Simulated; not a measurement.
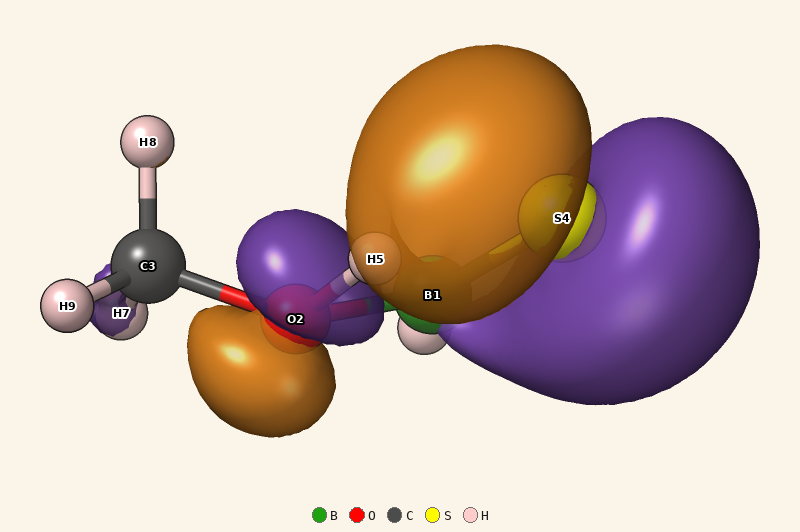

*CH$_{5}$BOS. The HOMO at ±0.1 Å⁻³ᐟ² (orange and purple are the two phases), seen from one side.*

A transition-state structure; geometry: PBE0-D4/def2-TZVP.

Level of theory: RKS PBE0-D4/def2-TZVPP.

```xyz
9

B    -1.0571   -0.7282    0.5040
O    -0.3809    0.3051   -0.3210
C     1.0272    0.2842   -0.5844
S    -1.9596    0.1925    1.6489
H    -0.8995    0.9832    0.4788
H    -0.8422   -1.8683    0.2429
H     1.2747   -0.6720   -1.0443
H     1.5852    0.4057    0.3463
H     1.2520    1.0977   -1.2712
```

**Where does this orbital lie, and at what energy?**

Its weight (Hirshfeld) is mainly on S4 (about 70 %), O2 (about 15 %), B1 (about 10 %) and H5 (about 5 %); largely a lone pair of S4. Its energy is −7.12 eV.

The PBE0-D4/def2-TZVPP run behind this (9 atoms in its input) took 1.9 s of wall time on 4 threads of Arm Neoverse V1. The host was shared with other jobs. The program was a development build.
